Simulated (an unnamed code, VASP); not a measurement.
**Fe2Mo3 (2 ML Fe on Mo(110), 3 substrate layers) in two plane-wave programs**

Wanted: the spread between two codes on one cell, functional and k mesh.

Main program and level: unnamed code; plane waves, with VASP 6.6.1 beside it; single point at LDA.

## 1. The starting structure

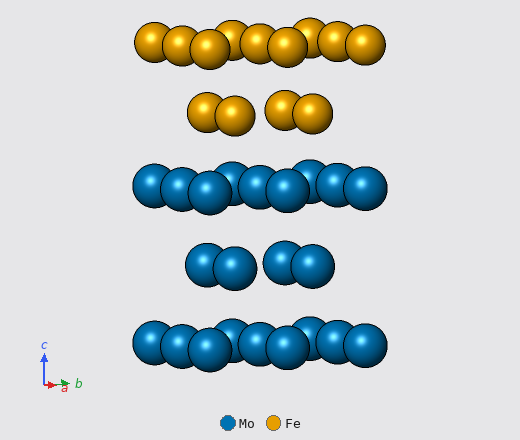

Start, viewed from the side, with the c axis up; molybdenum blue, iron orange. 2×2×1 cells are drawn. Some periodic images of atoms are drawn too.

The cell holds 5 atoms: 3 Mo and 2 Fe. Cell: a = 2.725 Å, b = 2.725 Å, c = 22.517 Å, α = 90.0°, β = 90.0°, γ = 109.5°. It derives from Fe2Mo3 (2 ML Fe on Mo(110), 3 substrate layers), repeated 1×1×1. Pseudomorphic film on a typed substrate lattice, hard-sphere layer spacings, unrelaxed. Vacuum lies along c.

As a file:

```
Mo Fe
1.0
     1.57342   -2.22514    0.00000
     1.57342    2.22514    0.00000
     0.00000    0.00000   22.51694
Mo Fe
3 2
Direct
  0.00000 0.00000 0.31088
  0.50000 0.50000 0.40970
  0.00000 0.00000 0.50852
  0.50000 0.50000 0.60170
  0.00000 0.00000 0.68912
```

## 2. VASP: single point, LDA

A single point gives forces, pressure and levels at one fixed geometry, so differences don't come from the geometry; what else differs is listed under the comparison.

Lines of VASP's logs that name or quote its potential files are left out.

The input, INCAR:

```
SYSTEM = Fe2Mo3
PREC = Normal
ENCUT = 350
EDIFF = 1E-06
NELM = 150
ISMEAR = 1
SIGMA = 0.05
LREAL = .FALSE.
ALGO = Normal
GGA = CA
NBANDS = 23
LASPH = .TRUE.
LORBIT = 11
LWAVE = .FALSE.
LCHARG = .FALSE.
KPAR = 2
AMIX = 0.2
BMIX = 1E-04
AMIX_MAG = 0.8
BMIX_MAG = 1E-04
```

The input, POSCAR:

```
Fe2Mo3
1.0
    1.5734150000     -2.2251450000      0.0000000000
    1.5734150000      2.2251450000      0.0000000000
    0.0000000000      0.0000000000     22.5169420000
Mo Fe
3 2
Direct
    0.0000000000      0.0000000000      0.3108770000
    0.5000000000      0.5000000000      0.4096980000
    0.0000000000      0.0000000000      0.5085190000
    0.5000000000      0.5000000000      0.6017020000
    0.0000000000      0.0000000000      0.6891230000
```

The input, KPOINTS:

```
Automatic mesh
0
Gamma
9 9 1
0 0 0
```

The projector-augmented-wave data sets are Mo and Fe (LDA family, release 64).

Launch:

```
> mpirun -np 2 vasp_std
```

Numbers of over 12 decimals in the logs are rounded to 6 here.

The program printed:

```text
[banner, memory and clock lines left out]
running    2 mpi-ranks, on    1 nodes
 distrk:  each k-point on    1 cores,    2 groups
 distr:  one band on    1 cores,    1 groups

 POSCAR found type information on POSCAR MoFe
 POSCAR found :  2 types and       5 ions
 LDA part: xc-table for (Slater(with rela. corr.)+CA(PZ))
 , standard interpolation
 POSCAR, INCAR and KPOINTS ok, starting setup
 FFT: planning ... GRIDC
 FFT: planning ... GRID_SOFT
 FFT: planning ... GRID
 WAVECAR not read
 entering main loop
       N       E                     dE             d eps       ncg     rms          rms(c)
DAV:   1     0.192046051822E+03    0.19205E+03   -0.10813E+04  1150   0.967E+02
DAV:   2    -0.266032404750E+02   -0.21865E+03   -0.20274E+03  1213   0.280E+02
DAV:   3    -0.550273674566E+02   -0.28424E+02   -0.25992E+02  1958   0.912E+01
DAV:   4    -0.577240621281E+02   -0.26967E+01   -0.24887E+01  1726   0.282E+01
DAV:   5    -0.580355207321E+02   -0.31146E+00   -0.29100E+00  1935   0.755E+00    0.344E+01
DAV:   6    -0.602554390439E+03   -0.54452E+03   -0.52741E+03  2279   0.605E+02    0.282E+02
DAV:   7    -0.400090173623E+03    0.20246E+03   -0.31305E+02  1416   0.161E+02    0.131E+02
DAV:   8    -0.347431175930E+02    0.36535E+03   -0.21708E+03  2231   0.111E+02    0.488E+01
DAV:   9    -0.844606924035E+02   -0.49718E+02   -0.43841E+02  1771   0.124E+02    0.491E+01
DAV:  10    -0.807682479944E+02    0.36924E+01   -0.48851E+02  2061   0.108E+02    0.433E+01
[... 92 further cycles ...]
DAV: 103    -0.499916609788E+02    0.20472E-03   -0.13297E-04  1449   0.481E-02    0.260E-02
DAV: 104    -0.499917008888E+02   -0.39910E-04   -0.10349E-05  1559   0.193E-02    0.209E-02
DAV: 105    -0.499917083839E+02   -0.74951E-05   -0.94014E-07   890   0.749E-03    0.187E-02
DAV: 106    -0.499918563512E+02   -0.14797E-03   -0.63858E-05  1558   0.385E-02    0.446E-02
DAV: 107    -0.499918338262E+02    0.22525E-04   -0.16131E-05  1365   0.276E-02    0.261E-02
DAV: 108    -0.499918391804E+02   -0.53542E-05   -0.49530E-06   954   0.200E-02    0.633E-03
DAV: 109    -0.499918433892E+02   -0.42089E-05   -0.11267E-06   772   0.849E-03    0.811E-03
DAV: 110    -0.499918674252E+02   -0.24036E-04   -0.33200E-06   901   0.709E-03    0.645E-03
DAV: 111    -0.499918688950E+02   -0.14699E-05   -0.14919E-06   897   0.530E-03    0.711E-03
DAV: 112    -0.499918691141E+02   -0.21901E-06   -0.22225E-07   729   0.409E-03
   1 F= -.49991869E+02 E0= -.49991390E+02  d E =-.143682E-02
```

From OUTCAR (step 2):

```text
ion  position               nearest neighbor table
   1  0.000  0.000  0.311-   2 2.73   2 2.73   2 3.15   2 3.15
   2  0.500  0.500  0.410-   1 2.73   3 2.73   1 2.73   3 2.73   1 3.15   3 3.15   1 3.15   3 3.15

  LATTYP: Found a base centered orthorhombic cell.
 ALAT       =     3.1468300000
 B/A-ratio  =     1.4142136690
 C/A-ratio  =     7.1554364233

 Subroutine GETGRP returns: Found  4 space group operations
 (whereof  4 operations were pure point group operations)

The static configuration has the point symmetry C_2v.

 Found     25 irreducible k-points:

   k-points           NKPTS =     25   k-points in BZ     NKDIM =     25   number of bands    NBANDS=     23

   dimension x,y,z NGX =    12 NGY =   12 NGZ =  108
   dimension x,y,z NGXF=    24 NGYF=   24 NGZF=  216

   ENCUT  =  350.0 eV  25.72 Ry    5.07 a.u.   4.16  4.16 34.35*2*pi/ulx,y,z

   NELECT =      34.0000    total number of electrons

 k-points in reciprocal lattice and weights: Automatic mesh
   0.00000000  0.00000000  0.00000000       0.012
   0.11111111  0.00000000  0.00000000       0.049
   0.22222222 -0.00000000  0.00000000       0.049
   0.33333333  0.00000000  0.00000000       0.049
   0.44444444 -0.00000000  0.00000000       0.049
   0.11111111  0.11111111  0.00000000       0.025
   0.22222222  0.11111111  0.00000000       0.049
   0.33333333  0.11111111  0.00000000       0.049
   0.44444444  0.11111111  0.00000000       0.049
[...]
0.44444444  0.44444444  0.00000000       0.025
  -0.44444444  0.44444444  0.00000000       0.025

 average (electrostatic) potential at core
       1 -43.4895       2 -43.6833       3 -43.6595       4 -49.5545       5 -49.3778

 E-fermi :   0.1022

 k-point     1 :       0.0000    0.0000    0.0000
  band No.  band energies     occupation
    ...
     15      -0.6660      2.00000
     16      -0.4050      2.00000
     17      -0.0402      2.00042
     18       0.0186      2.03949
     19       0.0626      1.97629
     20       0.2374     -0.00089
     21       0.4501     -0.00000
     22       0.6384     -0.00000
     23       1.3316      0.00000

 k-point     2 :       0.1111    0.0000    0.0000
  band No.  band energies     occupation
    ...
     15      -0.6691      2.00000
     16      -0.3059      2.00000
     17      -0.0973      2.00000
     18      -0.0280      2.00143
     19       0.0261      2.05321
     20       0.1357      0.10333
     21       0.2248     -0.00288
     22       0.4406     -0.00000
     23       1.2108      0.00000

 k-point     3 :       0.2222   -0.0000    0.0000
  band No.  band energies     occupation
    ...
     14      -1.0503      2.00000
     15      -0.8075      2.00000
     16      -0.2398      2.00000
     17      -0.1666      2.00000
     18       0.0586      2.01284
     19       0.1241      0.33303
     20       0.2176     -0.00525
     21       0.3484     -0.00000
     22       0.8920     -0.00000
     23       1.1704      0.00000

  Total      -14.3806663    -16.1489864    -11.9280366      0.0000000      0.0000000      0.0000000
  in kB     -146.1330948   -164.1023661   -121.2100237      0.0000000      0.0000000      0.0000000
  external PRESSURE =    -143.8151615 kB  Pullay stress =       0.0000000 kB

  energy-cutoff  :      350.00
  volume of cell :      157.67
      direct lattice vectors                 reciprocal lattice vectors
     1.573415000 -2.225145000  0.000000000     0.317780115 -0.224704457  0.000000000
     1.573415000  2.225145000  0.000000000     0.317780115  0.224704457  0.000000000
     0.000000000  0.000000000 22.516942000     0.000000000  0.000000000  0.044411004

 POSITION                                       TOTAL-FORCE (eV/Angst)
 -----------------------------------------------------------------------------------
      0.00000      0.00000      7.00000         0.000000      0.000000      1.183879
      1.57342      0.00000      9.22515        -0.000000      0.000000     -0.574664
      0.00000      0.00000     11.45029        -0.000000      0.000000      0.971245
      1.57342      0.00000     13.54849         0.000000      0.000000      0.683776
      0.00000      0.00000     15.51694        -0.000000      0.000000     -2.264235
 -----------------------------------------------------------------------------------
    total drift:                               -0.000000      0.000000     -0.003692

  FREE ENERGIE OF THE ION-ELECTRON SYSTEM (eV)
  ---------------------------------------------------
  free  energy   TOTEN  =       -49.9918691141 eV

  energy  without entropy=      -49.9904322968  energy(sigma->0) =      -49.99139017

 total charge
# of ion       s       p       d       tot
------------------------------------------
    1        0.506   0.395   4.249   5.149
    2        0.520   0.553   4.315   5.388
    3        0.512   0.518   4.275   5.304
    4        0.422   0.409   6.197   7.028
    5        0.398   0.259   6.171   6.828
--------------------------------------------------
tot          2.358   2.134  25.206  29.698

[... 3 further parts left out ...]
```

## 3. The unnamed code: single point, LDA

The unnamed code runs on its default PAW (the set named soft_2) files.

The same cell, functional (in two slightly different forms), mesh and smearing now go to the unnamed code, which takes its cutoff from its data sets.

The input, input.yaml:

```yaml
crystal:
  lattice:
    - [1.573415, -2.225145, 0.0]
    - [1.573415, 2.225145, 0.0]
    - [0.0, 0.0, 22.516942]
  atoms:
    - { symbol: Mo, position: [0.0, 0.0, 0.310877] }
    - { symbol: Mo, position: [0.5, 0.5, 0.409698] }
    - { symbol: Mo, position: [0.0, 0.0, 0.508519] }
    - { symbol: Fe, position: [0.5, 0.5, 0.601702] }
    - { symbol: Fe, position: [0.0, 0.0, 0.689123] }
hamiltonian:
  xc: lda
  pseudopotentials: { kind: paw }
kpoints:
  mp_grid: { grid: [9, 9, 1] }
scf:
  occupations: { method: methfessel_paxton, width: 0.05 }
  n_extra_bands: 5
output:
  forces: true
  eigenvalues: true
```

Launch:

```
> dft run input.yaml --threads 2 --pin off --max-ram 4608MiB --backend cpu --events-out ev --progress --plain --runs-dir out
```

The program printed:

```text
scf.n_extra_bands = 5 over 37 filled bands (N_el = 74.0): the run solves 42 bands
Engine: dft, aarch64-unknown-linux-gnu
Pseudopotentials: kind: paw
Pseudopotential: Mo, paw, valence charge 14, recommended cutoff 420 eV (normal), Mo.paw
Pseudopotential: Fe, paw, valence charge 16, recommended cutoff 420 eV (normal), Fe.paw
Functional definition: SPW92
  exchange = slater_x
  correlation = pw_c
Crystal: 5 atoms, lattice volume = 157.667 Å³
Basis set: ecut = 420 eV, 3133 PW (Γ)
Bands: 42, of which v1, the nominal top of the filled ones, is band 37 counted from 1 (36 counted from 0)
Symmetry: 4 space group operations
Space group: Cmm2 (ITA 35), of the structure as read, at distance tolerance 5.4e-5 Å
k-points: 25 of 81
Non-local potential: Mo, projectors of the file, l = 0: 3, l = 1: 2, l = 2: 2, l = 3: 1
Non-local potential: Fe, projectors of the file, l = 0: 3, l = 1: 2, l = 2: 3, l = 3: 1
PAW form: soft (Blöchl's): semilocal exchange-correlation on the pseudo side does not see the compensation charge
PAW frozen core: Mo, regenerated for the run's functional, and the local potential with it (the file was generated under x = pbe(κ = 0.804, μ = 0.219515), c = pbe(β = 0.066725))
PAW frozen core: Fe, regenerated for the run's functional, and the local potential with it (the file was generated under x = pbe(κ = 0.804, μ = 0.219515), c = pbe(β = 0.066725))
PAW one-centre angular grid: Mo, 590 points (default); XC on 64 Gauss nodes
PAW one-centre angular grid: Fe, 590 points (default); XC on 64 Gauss nodes
Initial density: superposition of atomic densities (neutral atoms: chi_scale 0, normalization atom), corrected by the library's trained network
Initial wavefunctions: pseudopotential atomic-orbital guess
Functional: x = slater, c = lda
SCF iter   1: F=—  HF=-23363.345584 eV  |F-HF|=—  |Δ(HF+E_count)|=         —  Δρ=2.90e-2  dr2=4.05e0  ethr=1.77e-3  ⟨swp⟩=8.9  Hψ=4999  notcnv=0
preconditioner: auto → LDOS  [metal: Δε(μ)=0.010 eV  Ē_g=2.803 eV  σ=0.050 eV  W_gap=0.16  n_scr=16 (ndim 8)  ℏωp=17.2 eV  f_vac=0.468  D(μ)=9.34/eV (n_scr^D=104)  β→1.0]
SCF iter   2: F=—  HF=-23363.491485 eV  |F-HF|=—  |Δ(HF+E_count)|=   1.46e-1  S|Δr|=    0.00e0  Δρ=5.50e-2  dr2=2.26e1  ethr=1.77e-3  ⟨swp⟩=2.0  Hψ=1377  notcnv=0  defer=6  recentre
SCF iter   3: F=—  HF=-23363.315892 eV  |F-HF|=—  |Δ(HF+E_count)|=   1.76e-1  S|Δr|=    0.00e0  Δρ=1.64e-2  dr2=1.30e0  ethr=1.77e-3  ⟨swp⟩=2.4  Hψ=1436  notcnv=0  defer=6
SCF iter   4: F=—  HF=-23363.307988 eV  |F-HF|=—  |Δ(HF+E_count)|=   7.90e-3  S|Δr|=    0.00e0  Δρ=4.44e-3  dr2=1.47e-1  ethr=1.76e-3  ⟨swp⟩=1.0  Hψ=1217  notcnv=0  defer=1
SCF iter   5: F=—  HF=-23363.307385 eV  |F-HF|=—  |Δ(HF+E_count)|=   6.03e-4  S|Δr|=    0.00e0  Δρ=1.74e-3  dr2=1.66e-2  ethr=1.98e-4  ⟨swp⟩=1.2  Hψ=1065  notcnv=0  defer=6
SCF iter   6: F=—  HF=-23363.307454 eV  |F-HF|=—  |Δ(HF+E_count)|=   6.91e-5  S|Δr|=    0.00e0  Δρ=8.11e-4  dr2=2.28e-3  ethr=2.25e-5  ⟨swp⟩=1.8  Hψ=1297  notcnv=0  defer=6
SCF iter   7: F=—  HF=-23363.307705 eV  |F-HF|=—  |Δ(HF+E_count)|=   2.51e-4  S|Δr|=    0.00e0  Δρ=3.75e-4  dr2=7.23e-4  ethr=3.08e-6  ⟨swp⟩=1.7  Hψ=1165  notcnv=0  defer=6
SCF iter   8: F=—  HF=-23363.307697 eV  |F-HF|=—  |Δ(HF+E_count)|=   7.88e-6  S|Δr|=    0.00e0  Δρ=2.63e-4  dr2=2.61e-4  ethr=9.77e-7  ⟨swp⟩=1.4  Hψ=1087  notcnv=0  defer=6
SCF iter   9: F=—  HF=-23363.307691 eV  |F-HF|=—  |Δ(HF+E_count)|=   6.04e-6  S|Δr|=    0.00e0  Δρ=9.30e-5  dr2=1.10e-5  ethr=3.52e-7  ⟨swp⟩=1.6  Hψ=1100  notcnv=0  defer=6
SCF iter  10: F=—  HF=-23363.307727 eV  |F-HF|=—  |Δ(HF+E_count)|=   3.66e-5  S|Δr|=    0.00e0  Δρ=3.60e-5  dr2=8.43e-7  ethr=1.48e-8  ⟨swp⟩=2.3  Hψ=1486  notcnv=0  defer=6
SCF iter  11: F=—  HF=-23363.307732 eV  |F-HF|=—  |Δ(HF+E_count)|=   4.59e-6  S|Δr|=    0.00e0  Δρ=1.92e-5  dr2=4.12e-7  ethr=1.14e-9  ⟨swp⟩=2.1  Hψ=1376  notcnv=0  defer=6
SCF iter  12: F=—  HF=-23363.307733 eV  |F-HF|=—  |Δ(HF+E_count)|=   1.50e-6  S|Δr|=    0.00e0  Δρ=9.11e-6  dr2=1.44e-7  ethr=5.56e-10  ⟨swp⟩=1.8  Hψ=1174  notcnv=0  defer=6
SCF iter  13: F=-23363.307734 eV  HF=-23363.307734 eV  |F-HF|=1.12e-8  |Δ(HF+E_count)|=   6.00e-7  S|Δr|=    0.00e0  Δρ=2.21e-6  dr2=3.79e-8  ethr=1.35e-10  ⟨swp⟩=7.6  Hψ=4006  notcnv=0
SCF 1 converged in 13 iterations: F = -23363.307734 eV  dr2 = 3.79e-8
  greatest PAW one-centre occupation: 1.001 electrons in one spin orbital (limit 2), on the Fe atom at site 4 (counted from 0), in its partial waves of l = 1
SCF converged after 13 iterations
Stability not checked: this state was not tested for a lower state beside it, because cold or Methfessel-Paxton smearing, or corrected tetrahedra, fill the levels in a way that the test cannot read (fill_not_monotonic; see scf.lower_state_search)
Free energy (F): -23363.307734 eV
Harris-Foulkes:  -23363.307734 eV  (|F-HF|=1.12e-8)
Internal energy: -23363.307030 eV  (E = F + TS)
E sigma→0 (E₀):  -23363.307558 eV
Entropy (-TS):   -0.000704 eV (-0.141 meV/atom)
Fermi energy:    6.091100 eV
--- Per-component energies (eV) ---
  E_band       = -1591.254684
  E_kinetic    = 2012.195099
  E_local      = -82105.575474  (includes V_loc(G=0)·N_el)
  E_nonlocal   = 890.699571
  E_hartree    = 39814.500022
  E_xc         = -773.155364
  E_vxc        = -978.161721  (∫ρ·V_xc dr)
  E_paw        = -11878.626386  (= ΣΔE_a)
  E_vpaw       = -1039.459532  (= ΣTr[D̂ρ^β])
  E_aug_tail   = 0.001757  (compensation charges beyond the density's cutoff)
  E_ewald      = 28674.432225
  E_core_change = 2.221520  (= ΣΔE_core)
  E_smearing   = -0.000704  (= −TS)
  E_closure    = -0.000000  (closes the sum)
  Σ components = -23363.307734   (vs F -23363.307734, Δ=0.00e0)
--- Forces (eV/Å), atoms counted from 1 ---
  atom   1  Mo     0.00000000     0.00000000     1.09895284
  atom   2  Mo     0.00000000    -0.00000000    -0.56580429
  atom   3  Mo     0.00000000     0.00000000     1.03602560
  atom   4  Fe     0.00000000     0.00000000     0.70474856
  atom   5  Fe     0.00000000    -0.00000000    -2.27384984
  max |Σ_I F_I| component: 7.29e-5 eV/Å
--- Band table (eV; the first three rows and the last of 25) ---
  k-point 0: bands = [... 33 lower, 5.0988, 5.3047, 5.5978, 5.9508, 6.0076, 6.0510, 6.2289, 6.4451, ... 1 higher]
  k-point 1: bands = [... 33 lower, 5.1479, 5.3108, 5.6809, 5.8894, 5.9629, 6.0163, 6.1269, 6.2153, ... 1 higher]
  k-point 2: bands = [... 33 lower, 4.9479, 5.1679, 5.7432, 5.8214, 6.0480, 6.1147, 6.2132, 6.3422, ... 1 higher]
  k-point 24: bands = [... 33 lower, 6.1035, 6.2320, 6.5584, 6.6291, 6.8330, 6.9752, 7.1827, 7.6360, ... 1 higher]
```

Elapsed: 17 s, on 2 threads of Arm Neoverse N1, shared host; peak memory 0.4 GiB.

The column dr2 measures how far the density is from self-consistency, as an energy; F and HF (Harris–Foulkes) agree once it is small.

## 4. Comparison

Known differences besides the PAW data sets themselves: the two LDA forms differ slightly; the data sets hold 74 valence electrons in the unnamed code (default PAW (the set named soft_2) files) and 34 in VASP; the cutoff is 420 eV in the unnamed code and 350 eV in VASP (PREC = Normal); the unnamed code makes its cores anew for this functional, VASP keeps those of its LDA data sets. Total energies have different zeros and are not compared.

Forces (eV/Å; atoms numbered as in POSCAR):

```csv
atom,"unnamed code x, y, z","VASP x, y, z"
Mo1,"0.000, 0.000, 1.099","0.000, 0.000, 1.184"
Mo2,"0.000, 0.000, -0.566","0.000, 0.000, -0.575"
Mo3,"0.000, 0.000, 1.036","0.000, 0.000, 0.971"
Fe4,"0.000, 0.000, 0.705","0.000, 0.000, 0.684"
Fe5,"0.000, 0.000, -2.274","0.000, 0.000, -2.264"
```

The forces differ by 28 meV/Å r.m.s., which is 3.8 % of the r.m.s. force of 0.74 eV/Å (both taken over all components).

## 5. Looking for the cause

The difference is large enough to ask for its cause, so further runs change the set-up of one program at a time, as the table lists.

```csv
run,r.m.s. force difference (% of the r.m.s. force)
as above,3.8
"cores kept as stored, as VASP does, whose cores stay as stored",3.9
norm-conserving potentials (cutoff 1225 eV),4.9
```

Wall times of the further runs, in the table's order: the unnamed code 17 s and the unnamed code 91 s, on 2 threads of Arm Neoverse N1, shared host.

## 6. What came out

| Property | Result |
| --- | --- |
| r.m.s. force difference (single point, LDA) | 3.8 % of the r.m.s. force |

The r.m.s. force difference is 3.8 % of the r.m.s. force (single point, LDA), beyond the 3 % picked in this series as the mark of a large difference. For single point, LDA: no further run halves the r.m.s. force difference; only the unnamed code's side was varied. 1 further run on this material is not shown. Differences of this kind measure data sets and numerical settings, not the functional's error against experiment.

[Lines on the potential files, build, host, timing and source positions are cut from VASP's logs without a mark.]

[Logs are printed without paths, hosts, clocks, repeated set-up lines and the standing remarks that a program may print on its own settings, such as how far it seeks lower states.]

[Hosts, paths, dates, database ids (printed as entryN), source tags and the programs' standing remarks are cut or masked in the printed files.]
